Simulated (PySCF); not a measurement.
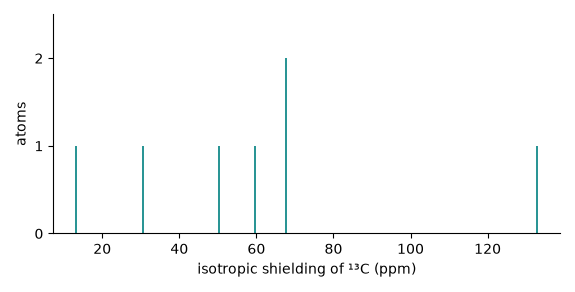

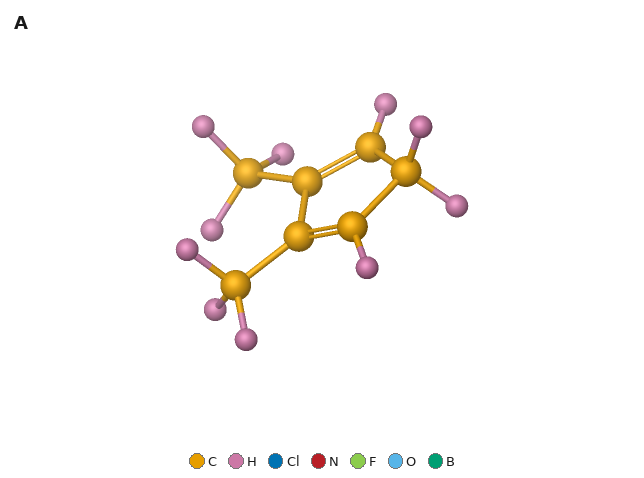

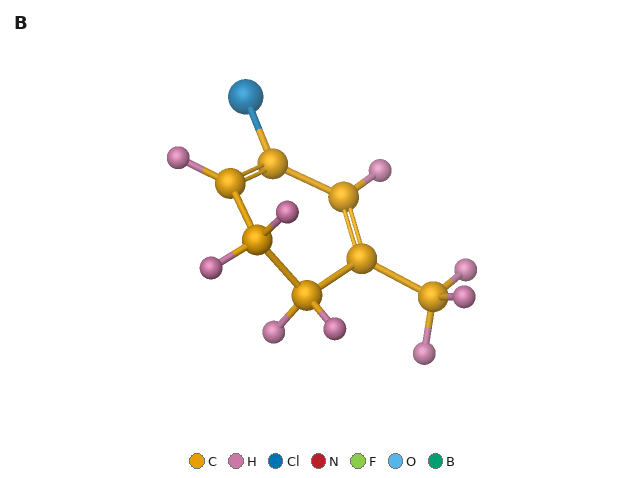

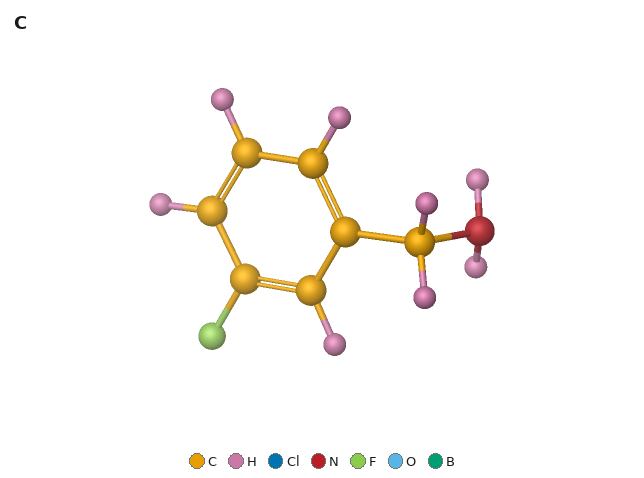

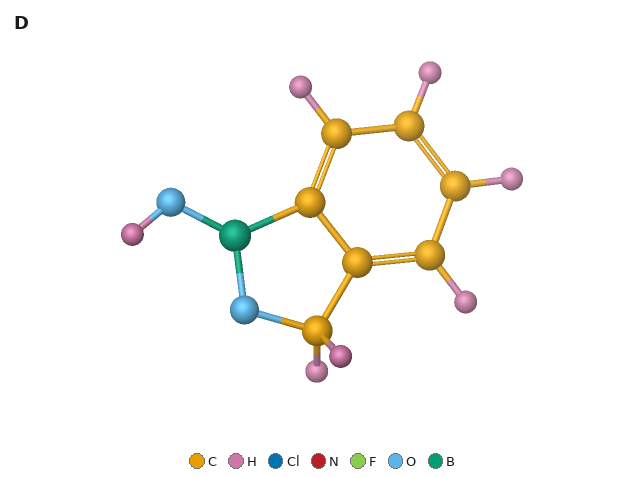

The sticks are computed shieldings of one of the molecules, for one fixed geometry (GFN2-xTB) with near-equal lines merged to their mean. Low shielding means a high chemical shift. Method: GIAO PBE0/pcSseg-1 NMR shielding, non-relativistic, gas phase (PySCF 2.14.0).

Match the spectrum to a structure.

Answer. C, `NCc1cccc(F)c1`. Its 7 C atoms give lines at 13.2, 30.7, 50.2, 59.5, 67.6 (2 atoms), 132.8 ppm.

The geometry is semi-empirical. Around B such bond lengths and angles can be off by a tenth of an ångström or more and by several degrees, and values that hang on the shape move with them.

Run times: 4 timed runs behind this (PBE0/pcSseg-1 NMR shielding; inputs of 17 atoms) took 24 to 36 s of wall time each, on one thread (processor not recorded).
